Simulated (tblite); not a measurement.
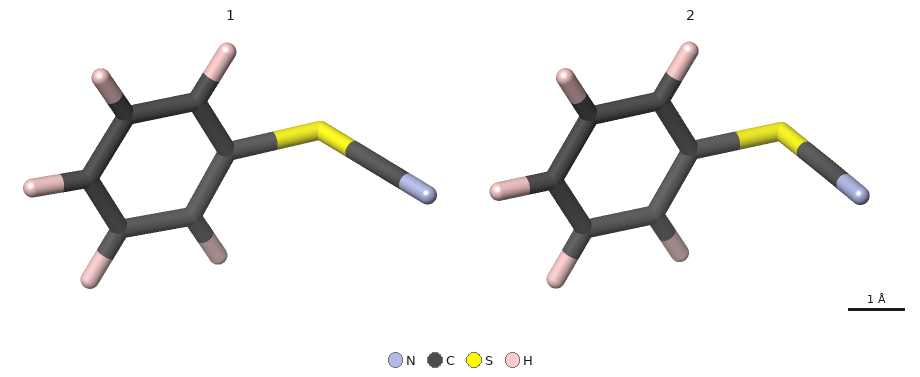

Two geometries of C$_{7}$H$_{5}$NS, drawn at one scale. One is the start of a relaxation, the other its converged end. A stick model, seen at a tilt.

These are results of tblite 0.8.0, GFN2-xTB geometry optimisation, gas phase, not measurements. 

**Which of the two is the end point?**

Structure 2 is the relaxed one. The N atom moves most after the best rigid fit: 0.51 Å. By element the largest moves are N 0.51 Å, C 0.29 Å, S 0.15 Å, H 0.14 Å. Some distances before and after: C–S 1.767 → 1.678 Å, C–N 1.176 → 1.146 Å, C–H 1.104 → 1.079 Å, C–C 1.366 → 1.384 Å. Bond angles that change, for instance: C–S–C 107.9° → 95.0°, S–C–C 116.5° → 119.3°. Over 45 geometry steps the energy falls by 7.12 kcal/mol.

Timing: the GFN2-xTB geometry optimisation behind this (14 atoms in its input) took 0.29 s of wall time on one thread of Arm Neoverse V1, with a peak memory of 0.18 GiB. The host was shared, so the time is rough.
